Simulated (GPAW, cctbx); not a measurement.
# What bonds do to a routine refinement of ZrAl₃

ZrAl₃ (space group Pm3̄m, No. 221); a = 4.108 Å. X-ray intensities were simulated from a density by PBE in GPAW (a 450 eV cutoff and 6 × 6 × 6 k-points), with known thermal motion and noise (60,000 counts for the strongest reflection, and 1 % on top), and then refined in cctbx with spherical atoms, as is usual. The goodness of fit tells how far the misfit exceeds the noise, for three ranges of the data; d is the spacing of the reflecting planes.

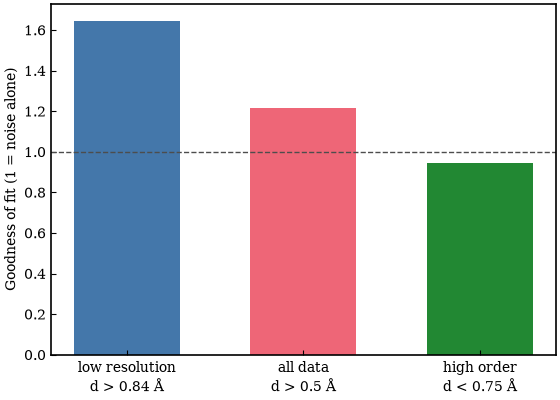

With the low-resolution data alone the goodness of fit is 1.6, with the high-order data 0.9. The shared and shifted outer electrons show at low angles; at high angles the cores do nearly all of the scattering, and they stay spherical. In all three fits the displacement parameters stay within 5 % or three standard uncertainties of the true ones.

Whether ZrAl₃ takes this structure at room conditions isn't tested here.

What the underlying runs cost (ZrAl3), on shared hosts:

| program | run | level | atoms | k-mesh | cutoff | hardware | runs | wall time |
| --- | --- | --- | --- | --- | --- | --- | --- | --- |
| GPAW | SCF and density | PBE | 4 | 6×6×6 | 450 eV | 4 MPI ranks of Arm Neoverse N1 | 1 | 10 s |
| cctbx | simulated reflections | – | – | – | – | 1 thread of Arm Neoverse N1 | 1 | 0.38 s |
| cctbx | refinement | – | – | – | – | 1 thread of Arm Neoverse N1 | 3 | 0.5 to 0.55 s each |

Each time is that of one step. Some steps read the files of earlier runs, which need not all be listed here.
